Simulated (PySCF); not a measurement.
# C4H6B2O: NMR shifts and electronic excitations at several levels of theory, part 2 of 2

PySCF 2.14.0. Atoms count from 0. The steps go on from the part before.

## 8. Shielding tensors: PBE0/cc-pVTZ

Job settings and geometry (Å):

```
{"job": {"kind": "nmr", "xc": "PBE0", "basis": "cc-pVTZ", "pop": true}, "charge": 0, "multiplicity": 1}
B      3.140284     1.538759     0.360363
O      2.278190     0.604818     0.758493
B      1.402051    -0.331841     1.146114
C      0.123344    -0.575486     0.352576
C     -0.921603    -0.810479    -0.239298
C     -2.124987    -1.109335    -0.930313
C     -3.173082    -0.278101    -1.028625
H      4.023113     1.222481    -0.404822
H      3.012590     2.666284     0.781438
H      1.654083    -0.974413     2.139207
H     -2.174269    -2.102962    -1.392590
H     -4.075463    -0.583627    -1.562509
H     -3.159312     0.716256    -0.575876
```

With the program's defaults for keys left out, this is: GIAO PBE0/cc-pVTZ NMR shielding, non-relativistic, gas phase.

Log:

```text
coarse grid: 11328 points
cycle   1  E = -280.6173504772  dE =  7.876e-01  |g| = 6.531e-01  |ddm| = 7.829e+00
cycle   2  E = -280.4691861653  dE =  1.482e-01  |g| = 1.098e+00  |ddm| = 2.002e+00
cycle   3  E = -280.6934631866  dE = -2.243e-01  |g| = 1.638e-01  |ddm| = 1.218e+00
cycle   4  E = -280.6986626837  dE = -5.199e-03  |g| = 7.814e-02  |ddm| = 3.025e-01
cycle   5  E = -280.6998693388  dE = -1.207e-03  |g| = 4.044e-02  |ddm| = 1.301e-01
cycle   6  E = -280.7002570883  dE = -3.877e-04  |g| = 3.243e-03  |ddm| = 5.260e-02
cycle   7  E = -280.7002594738  dE = -2.385e-06  |g| = 1.330e-03  |ddm| = 7.819e-03
final grid: 110688 points
cycle   8  E = -280.6941396432  dE = -7.645e-05  |g| = 8.169e-03  |ddm| = 1.986e-01
cycle   9  E = -280.6941238124  dE =  1.583e-05  |g| = 1.254e-02  |ddm| = 2.720e-02
cycle  10  E = -280.6941526677  dE = -2.886e-05  |g| = 1.800e-03  |ddm| = 1.472e-02
cycle  11  E = -280.6941533076  dE = -6.399e-07  |g| = 7.038e-04  |ddm| = 3.117e-03
cycle  12  E = -280.6941534150  dE = -1.074e-07  |g| = 2.504e-04  |ddm| = 1.064e-03
cycle  13  E = -280.6941534300  dE = -1.504e-08  |g| = 4.237e-05  |ddm| = 3.741e-04
cycle  14  E = -280.6941534305  dE = -5.002e-10  |g| = 1.164e-05  |ddm| = 8.678e-05
converged SCF energy = -280.6941534305

GIAO shielding tensors (ppm)
atom      isotropic    diamagn.    paramagn.     s11        s22        s33       span
  0 B       61.415     198.721    -137.306     15.759     59.792    108.695     92.936
  1 O       11.622     379.062    -367.440   -126.412     66.171     95.105    221.517
  2 B       73.900     199.987    -126.087     41.001     70.045    110.653     69.652
  3 C       84.492     265.353    -180.860     14.969     21.042    217.465    202.496
  4 C       72.962     257.656    -184.695    -17.020      1.039    234.866    251.886
  5 C       64.341     253.587    -189.246    -48.063     78.536    162.550    210.614
  6 C       53.210     253.296    -200.086    -70.277     61.965    167.943    238.220
  7 H       25.804      29.537      -3.732     25.311     25.728     26.374      1.063
  8 H       25.788      29.999      -4.211     25.323     25.696     26.344      1.021
  9 H       26.085      28.741      -2.657     24.252     25.574     28.428      4.176
 10 H       25.076      28.794      -3.718     22.861     24.736     27.631      4.771
 11 H       25.475      28.148      -2.673     22.405     25.306     28.715      6.310
 12 H       25.345      31.332      -5.987     21.584     25.115     29.336      7.751
```

Wall time 46 s (1 thread of Arm Neoverse V1, shared host); peak memory 1.1 GiB.

In short: δ C6 134.1, C5 123.0, C4 114.3, C3 102.8, H10 6.22, H12 5.95 ppm.

## 9. Nuclear shieldings: PBE0/aug-cc-pVDZ

Same as in step 8 but for these lines:

```diff
@@ -1,2 +1,2 @@
-{"job": {"kind": "nmr", "xc": "PBE0", "basis": "cc-pVTZ", "pop": true}, "charge": 0, "multiplicity": 1}
+{"job": {"kind": "nmr", "xc": "PBE0", "basis": "aug-cc-pVDZ", "pop": true}, "charge": 0, "multiplicity": 1}
 B      3.140284     1.538759     0.360363
```

With the program's defaults for keys left out, this is: GIAO PBE0/aug-cc-pVDZ NMR shielding, non-relativistic, gas phase.

Log:

```text
coarse grid: 11328 points
cycle   1  E = -280.5324553662  dE =  8.251e-01  |g| = 5.978e-01  |ddm| = 1.480e+01
cycle   2  E = -280.3906366123  dE =  1.418e-01  |g| = 1.036e+00  |ddm| = 3.199e+00
cycle   3  E = -280.6026371255  dE = -2.120e-01  |g| = 1.417e-01  |ddm| = 1.522e+00
cycle   4  E = -280.6068504686  dE = -4.213e-03  |g| = 7.033e-02  |ddm| = 4.219e-01
cycle   5  E = -280.6079098000  dE = -1.059e-03  |g| = 3.369e-02  |ddm| = 2.040e-01
cycle   6  E = -280.6081916940  dE = -2.819e-04  |g| = 2.674e-03  |ddm| = 8.213e-02
cycle   7  E = -280.6081934846  dE = -1.791e-06  |g| = 1.084e-03  |ddm| = 1.114e-02
final grid: 110688 points
cycle   8  E = -280.6224535144  dE = -2.726e-05  |g| = 7.143e-03  |ddm| = 1.888e-01
cycle   9  E = -280.6224421673  dE =  1.135e-05  |g| = 1.069e-02  |ddm| = 5.135e-02
cycle  10  E = -280.6224656259  dE = -2.346e-05  |g| = 1.728e-03  |ddm| = 2.044e-02
cycle  11  E = -280.6224663060  dE = -6.801e-07  |g| = 5.246e-04  |ddm| = 5.527e-03
cycle  12  E = -280.6224663700  dE = -6.397e-08  |g| = 1.607e-04  |ddm| = 1.182e-03
cycle  13  E = -280.6224663763  dE = -6.338e-09  |g| = 3.085e-05  |ddm| = 4.138e-04
cycle  14  E = -280.6224663766  dE = -2.798e-10  |g| = 9.955e-06  |ddm| = 1.268e-04
converged SCF energy = -280.6224663766

GIAO shielding tensors (ppm)
atom      isotropic    diamagn.    paramagn.     s11        s22        s33       span
  0 B       69.451     229.320    -159.869     25.828     68.966    113.558     87.730
  1 O       29.514     364.716    -335.201   -108.232     84.640    112.135    220.367
  2 B       81.724     229.460    -147.736     51.228     78.053    115.891     64.663
  3 C       99.029     221.888    -122.859     34.257     40.726    222.102    187.845
  4 C       88.447     288.253    -199.806      4.859     22.791    237.689    232.830
  5 C       77.023     204.039    -127.016    -28.463     89.280    170.251    198.715
  6 C       67.217     225.401    -158.184    -49.082     73.820    176.912    225.993
  7 H       25.657      28.157      -2.500     25.241     25.652     26.078      0.837
  8 H       25.643      29.115      -3.471     25.244     25.653     26.032      0.789
  9 H       25.989      26.539      -0.550     24.238     25.320     28.409      4.171
 10 H       25.036      37.063     -12.027     22.944     24.647     27.517      4.573
 11 H       25.481      33.302      -7.821     22.463     25.345     28.634      6.171
 12 H       25.350      33.310      -7.960     21.588     25.337     29.125      7.537
```

It took 26 s on 1 thread of Arm Neoverse V1, shared host; peak memory 0.94 GiB.

This run: δ C6 127.9, C5 118.1, C4 106.7, C3 96.1, H10 6.36, H12 6.04 ppm.

## 10. Nuclear shieldings: PBE0/IGLO-III

Same as in step 9 but for these lines:

```diff
@@ -1,2 +1,2 @@
-{"job": {"kind": "nmr", "xc": "PBE0", "basis": "aug-cc-pVDZ", "pop": true}, "charge": 0, "multiplicity": 1}
+{"job": {"kind": "nmr", "xc": "PBE0", "basis": "IGLO-III", "pop": true}, "charge": 0, "multiplicity": 1}
 B      3.140284     1.538759     0.360363
```

Level: GIAO PBE0/IGLO-III NMR shielding, non-relativistic, gas phase.

Log:

```text
coarse grid: 11328 points
cycle   1  E = -280.6205481281  dE =  7.881e-01  |g| = 6.576e-01  |ddm| = 2.479e+00
cycle   2  E = -280.4655729167  dE =  1.550e-01  |g| = 1.117e+00  |ddm| = 7.477e-01
cycle   3  E = -280.6968405226  dE = -2.313e-01  |g| = 1.625e-01  |ddm| = 4.512e-01
cycle   4  E = -280.7017432307  dE = -4.903e-03  |g| = 8.253e-02  |ddm| = 1.085e-01
cycle   5  E = -280.7031146483  dE = -1.371e-03  |g| = 4.173e-02  |ddm| = 4.734e-02
cycle   6  E = -280.7035253742  dE = -4.107e-04  |g| = 3.282e-03  |ddm| = 1.865e-02
cycle   7  E = -280.7035277218  dE = -2.348e-06  |g| = 1.361e-03  |ddm| = 3.130e-03
final grid: 110688 points
cycle   8  E = -280.7055601626  dE = -8.247e-05  |g| = 7.333e-03  |ddm| = 6.873e-02
cycle   9  E = -280.7055497394  dE =  1.042e-05  |g| = 1.058e-02  |ddm| = 9.394e-03
cycle  10  E = -280.7055708303  dE = -2.109e-05  |g| = 1.882e-03  |ddm| = 4.638e-03
cycle  11  E = -280.7055715177  dE = -6.874e-07  |g| = 6.400e-04  |ddm| = 1.062e-03
cycle  12  E = -280.7055715943  dE = -7.660e-08  |g| = 3.130e-04  |ddm| = 3.572e-04
cycle  13  E = -280.7055716181  dE = -2.374e-08  |g| = 4.544e-05  |ddm| = 1.511e-04
cycle  14  E = -280.7055716186  dE = -5.792e-10  |g| = 1.122e-05  |ddm| = 3.214e-05
converged SCF energy = -280.7055716186

GIAO shielding tensors (ppm)
atom      isotropic    diamagn.    paramagn.     s11        s22        s33       span
  0 B       55.850     192.294    -136.444      8.150     55.143    104.257     96.106
  1 O       -0.112     396.652    -396.764   -142.732     57.034     85.363    228.095
  2 B       68.539     193.554    -125.015     34.234     65.166    106.217     71.983
  3 C       78.590     260.585    -181.996      6.678     13.036    216.054    209.376
  4 C       66.785     260.901    -194.116    -26.187     -7.545    234.087    260.274
  5 C       56.792     250.959    -194.167    -59.168     71.523    158.021    217.189
  6 C       45.554     253.924    -208.369    -81.699     54.499    163.863    245.562
  7 H       25.822      28.878      -3.056     25.341     25.763     26.361      1.021
  8 H       25.805      29.321      -3.517     25.347     25.748     26.318      0.971
  9 H       26.085      28.548      -2.463     24.300     25.535     28.419      4.120
 10 H       25.100      29.284      -4.184     22.869     24.811     27.621      4.751
 11 H       25.577      27.672      -2.095     22.594     25.417     28.719      6.125
 12 H       25.412      32.906      -7.494     21.736     25.224     29.275      7.539
```

It took 45 s on 1 thread of Arm Neoverse V1, shared host; peak memory 1.2 GiB.

In short: δ C6 138.2, C5 127.0, C4 117.0, C3 105.2, H10 6.27, H12 5.96 ppm.

## 11. Shielding tensors: PBE0/pcSseg-0

Same as in step 10 but for these lines:

```diff
@@ -1,2 +1,2 @@
-{"job": {"kind": "nmr", "xc": "PBE0", "basis": "IGLO-III", "pop": true}, "charge": 0, "multiplicity": 1}
+{"job": {"kind": "nmr", "xc": "PBE0", "basis": "pcSseg-0", "pop": true}, "charge": 0, "multiplicity": 1}
 B      3.140284     1.538759     0.360363
```

Level: GIAO PBE0/pcSseg-0 NMR shielding, non-relativistic, gas phase.

Log:

```text
coarse grid: 11328 points
cycle   1  E = -279.9823478925  dE =  7.221e-01  |g| = 5.031e-01  |ddm| = 3.788e+00
cycle   2  E = -279.8756774383  dE =  1.067e-01  |g| = 8.928e-01  |ddm| = 1.039e+00
cycle   3  E = -280.0313033936  dE = -1.556e-01  |g| = 1.061e-01  |ddm| = 7.169e-01
cycle   4  E = -280.0333826858  dE = -2.079e-03  |g| = 6.517e-02  |ddm| = 1.699e-01
cycle   5  E = -280.0343764332  dE = -9.937e-04  |g| = 2.040e-02  |ddm| = 6.962e-02
cycle   6  E = -280.0344791687  dE = -1.027e-04  |g| = 1.207e-03  |ddm| = 1.995e-02
cycle   7  E = -280.0344795044  dE = -3.357e-07  |g| = 6.216e-04  |ddm| = 2.018e-03
final grid: 110688 points
cycle   8  E = -279.9957471294  dE = -1.871e-05  |g| = 3.469e-03  |ddm| = 2.098e-02
cycle   9  E = -279.9957471842  dE = -5.477e-08  |g| = 3.813e-03  |ddm| = 7.813e-03
cycle  10  E = -279.9957503193  dE = -3.135e-06  |g| = 1.149e-03  |ddm| = 4.200e-03
cycle  11  E = -279.9957505910  dE = -2.717e-07  |g| = 2.382e-04  |ddm| = 1.086e-03
cycle  12  E = -279.9957506023  dE = -1.124e-08  |g| = 1.133e-04  |ddm| = 2.913e-04
cycle  13  E = -279.9957506052  dE = -2.891e-09  |g| = 2.216e-05  |ddm| = 1.180e-04
cycle  14  E = -279.9957506053  dE = -1.681e-10  |g| = 3.817e-06  |ddm| = 3.414e-05
converged SCF energy = -279.9957506053

GIAO shielding tensors (ppm)
atom      isotropic    diamagn.    paramagn.     s11        s22        s33       span
  0 B       59.149     192.772    -133.623      3.347     63.778    110.322    106.975
  1 O       -0.097     408.692    -408.789   -158.511     63.267     94.954    253.465
  2 B       73.584     186.624    -113.040     33.788     74.047    112.917     79.129
  3 C       82.220     278.718    -196.499      9.934     17.353    219.373    209.439
  4 C       72.289     288.549    -216.260    -14.946     -1.866    233.681    248.627
  5 C       64.898     257.796    -192.898    -54.580     77.102    172.171    226.752
  6 C       49.016     255.924    -206.908    -80.087     53.636    173.500    253.586
  7 H       26.122      28.620      -2.498     25.745     25.989     26.632      0.887
  8 H       26.110      29.018      -2.908     25.739     25.985     26.606      0.867
  9 H       26.465      27.376      -0.911     25.048     25.474     28.873      3.825
 10 H       26.588      26.988      -0.400     24.570     26.888     28.306      3.736
 11 H       26.748      26.754      -0.006     23.913     27.008     29.323      5.410
 12 H       26.624      31.197      -4.572     23.032     26.609     30.232      7.200
```

Run time: 6.2 s. Hardware: 1 thread of Arm Neoverse V1, shared host; peak memory 0.45 GiB.

In short: δ C6 144.5, C5 128.6, C4 121.2, C3 111.3, H7 6.72, H9 6.37 ppm (means over like atoms).

## 12. TDDFT and polarisability: HF/def2-SVPD

Same as in step 11 but for these lines:

```diff
@@ -1,2 +1,2 @@
-{"job": {"kind": "nmr", "xc": "PBE0", "basis": "pcSseg-0", "pop": true}, "charge": 0, "multiplicity": 1}
+{"job": {"kind": "uv", "xc": "HF", "basis": "def2-SVPD", "ip": true}, "charge": 0, "multiplicity": 1}
 B      3.140284     1.538759     0.360363
```

With the program's defaults for keys left out, this is: TDDFT HF/def2-SVPD, vertical, gas phase, core orbitals frozen in the response.

Log:

```text
final grid: 110688 points
cycle   1  E = -278.8880390521  dE =  1.271e+00  |g| = 5.909e-01  |ddm| = 7.608e+00
cycle   2  E = -278.9807610461  dE = -9.272e-02  |g| = 3.024e-01  |ddm| = 1.987e+00
cycle   3  E = -278.9995606242  dE = -1.880e-02  |g| = 9.768e-02  |ddm| = 8.690e-01
cycle   4  E = -279.0023237728  dE = -2.763e-03  |g| = 2.436e-02  |ddm| = 3.785e-01
cycle   5  E = -279.0024822369  dE = -1.585e-04  |g| = 7.302e-03  |ddm| = 8.595e-02
cycle   6  E = -279.0025025419  dE = -2.031e-05  |g| = 2.149e-03  |ddm| = 2.481e-02
cycle   7  E = -279.0025060220  dE = -3.480e-06  |g| = 9.350e-04  |ddm| = 9.028e-03
cycle   8  E = -279.0025071231  dE = -1.101e-06  |g| = 4.804e-04  |ddm| = 3.646e-03
cycle   9  E = -279.0025076148  dE = -4.917e-07  |g| = 1.942e-04  |ddm| = 2.880e-03
cycle  10  E = -279.0025076962  dE = -8.137e-08  |g| = 7.484e-05  |ddm| = 1.459e-03
cycle  11  E = -279.0025077033  dE = -7.092e-09  |g| = 2.192e-05  |ddm| = 4.725e-04
cycle  12  E = -279.0025077037  dE = -4.270e-10  |g| = 7.137e-06  |ddm| = 1.517e-04
converged SCF energy = -279.0025077037

Static polarisability (au): isotropic 82.505, principal 57.465 67.164 122.886

Singlet excitations
state   eV       nm        f      main configurations
  1   4.4966    275.7   0.02702   H->L 0.33, H->L+1 0.25
  2   5.3864    230.2   0.01333   H-1->L 0.26, H->L+4 0.23, H-1->L+1 0.14
  3   5.6506    219.4   0.13374   H-1->L+4 0.27, H->L+4 0.13, H-1->L 0.10
  4   6.8902    179.9   0.00609   H-2->L+2 0.54, H-1->L+2 0.09
  5   6.9284    179.0   0.89540   H-1->L+4 0.16, H->L+4 0.14, H-1->L+1 0.11
  6   7.1708    172.9   0.00537   H->L+3 0.21, H->L+1 0.18, H->L 0.15
  7   7.7187    160.6   0.02562   H-4->L 0.32, H-4->L+1 0.29
  8   8.0725    153.6   0.07866   H->L+5 0.37, H->L+7 0.17, H->L+1 0.13
  9   8.2447    150.4   0.00137   H->L+6 0.60, H->L+5 0.17
 10   8.3847    147.9   0.09186   H-1->L 0.24, H-1->L+1 0.22, H-1->L+3 0.18

Triplet excitations (Tamm-Dancoff, eV): 2.8065 4.1435 4.4128 5.1254
Vertical ionisation energy (delta-SCF) = 8.0634 eV
```

Wall time 18 s (1 thread of Arm Neoverse V1, shared host); peak memory 0.78 GiB.

Frontier orbitals and where they lie:

```
orbital      eV                      atoms
 HOMO−3  -12.77  C5 24 %, C4 24 %, C3 16 %
 HOMO−2  -12.33  B0 30 %, O1 22 %, H8 17 %
 HOMO−1  -10.83   C3 40 %, C4 36 %, B2 6 %
   HOMO   -9.41  C3 24 %, C6 24 %, C4 22 %
   LUMO    1.85  B2 30 %, B0 14 %, C4 10 %
 LUMO+1    2.01  B2 36 %, B0 22 %, O1 10 %
 LUMO+2    2.42  O1 32 %, B0 30 %, H7 10 %
```

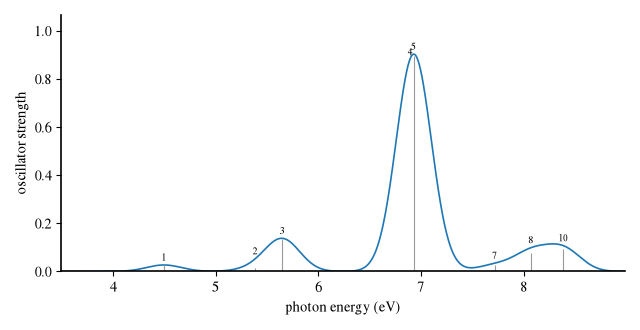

Absorption spectrum from the 10 singlet states computed; above the last one it falls off for lack of states. Lines are broadened to a width of 0.40 eV (Gaussian).

Further results of this job:

```csv
property,computed
dipole moment (D),1.47
polarisability (Å³),12.23
HOMO–LUMO gap (eV),11.26
−ε(HOMO) (eV),9.41
```

## 13. Comparing the runs: NMR shifts

Shifts (ppm) of some atoms, chosen among heavy atoms and hydrogens apart, means over like atoms, with basis size and wall time:

```csv
run,C6,C5,C4,C3,H7,H9,O1,functions,time
PBE0/6-31G*,125.4,112.3,103.8,92.7,5.74,5.32,281.9,110,9.4 s
"PBE0/6-311+G(2d,p)",133.6,122.9,114.4,102.3,5.61,5.34,317.7,225,28 s
PBE0/def2-SVP,129.0,116.8,109.1,97.0,5.54,5.13,309.1,128,11 s
PBE0/def2-TZVP,134.7,124.0,114.6,103.0,5.62,5.36,325.5,253,34 s
PBE0/cc-pVDZ,130.1,117.8,109.0,96.9,5.66,5.25,314.0,128,13 s
PBE0/cc-pVTZ,134.1,123.0,114.3,102.8,5.49,5.21,323.2,294,46 s
PBE0/aug-cc-pVDZ,127.9,118.1,106.7,96.1,5.75,5.41,306.4,215,26 s
PBE0/IGLO-III,138.2,127.0,117.0,105.2,5.56,5.29,327.3,305,45 s
PBE0/pcSseg-0,144.5,128.6,121.2,111.3,6.72,6.37,338.0,75,6.2 s
```

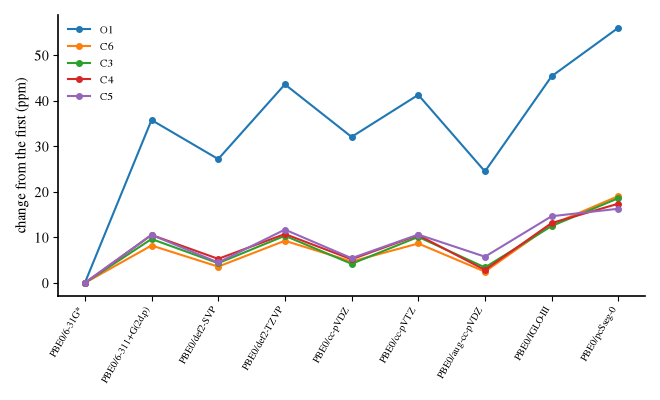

How five of the tabulated atoms move from run to run.

## 14. What came out

What follows sums up all 2 parts.

| quantity | value |
| --- | --- |
| point group | C1 |
| rotational constants (main isotopes) | 9.93, 0.92, 0.87 GHz |
| 13C shifts against TMS (PBE0/6-31G*) | 125.4, 112.3, 103.8, 92.7 ppm |
| 1H shifts against TMS (PBE0/6-31G*, means over atoms taken as alike) | 5.92, 5.76, 5.74, 5.64, 5.32 ppm |
| 11B shifts against BF3·OEt2 (PBE0/6-31G*) | 40.5, 30.2 ppm |
| 17O shifts against H2O (PBE0/6-31G*) | 281.9 ppm |
| lowest singlet (HF/def2-SVPD) | 4.50 eV (276 nm), f = 0.027 |
| brightest single state of those computed | state 5, 6.93 eV, f = 0.895 |
| lowest triplet | 2.81 eV |
| range of the shift of O1 | 281.9 to 338.0 ppm |

Single values in the summary come from the first sound run of each kind (PBE0/6-31G*; HF/def2-SVPD), which need not be the best level. The start of the PBE0/def2-SVP relaxation was shaken at random by about 0.01 Å, so part of the energy gained, and of the first lengths quoted, undoes that. Relaxing lowered the energy by 0.205 eV in 9 steps; the close pair that moved most is B2–C3, from 1.475 to 1.525 Å. At PBE0/6-31G*: The largest span, 229 ppm, is at C4, where the paramagnetic term is -163 ppm. The lowest singlet, at 4.50 eV, is HOMO→LUMO 0.33, HOMO→LUMO+1 0.25 and is weak; of the 10 states computed, the strongest absorption comes from state 5 at 6.93 eV. The lowest triplet lies 1.69 eV below the lowest singlet (triplets in Tamm-Dancoff, singlets in full TDDFT). In ppm, O1 moves most: its shift spreads over 56.1 ppm, from 281.9 (PBE0/6-31G*) to 338.0 (PBE0/pcSseg-0).
